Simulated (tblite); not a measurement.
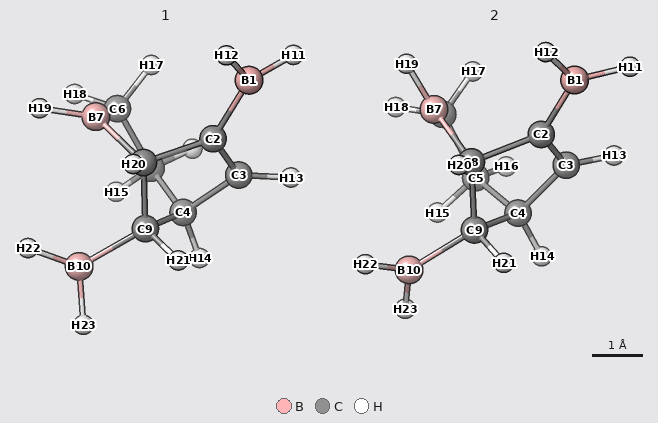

Two geometries of C$_{7}$H$_{13}$B$_{3}$, drawn at one scale. One is the start of a relaxation, the other its converged end. A ball-and-stick model, seen from a free direction.

Computed with GFN2-xTB geometry optimisation, gas phase (tblite 0.8.0). 

**Which of the two is the end point?**

Structure 2 is the relaxed one. H19 moves most after the best rigid fit: 1.20 Å. Largest moves by element: H 1.20 Å, B 0.24 Å, C 0.22 Å. Near-neighbour distances that change, for instance: C4–C5 1.468 → 1.542 Å, C5–C6 1.485 → 1.539 Å, B1–C2 1.570 → 1.529 Å, C2–C3 1.312 → 1.348 Å. Among the angles between lasting bonds that change: C4–C5–H15 116.8° → 107.2°, C2–C8–B7 105.9° → 96.6°, C5–C4–C9 117.6° → 109.2°. Among other motions, torsion angles change about B1–C2 by about 20°. The energy falls by 25.7 kcal/mol in 119 geometry steps. Cost: 1.1 s on 1 thread of Arm Neoverse V1, on a shared host.
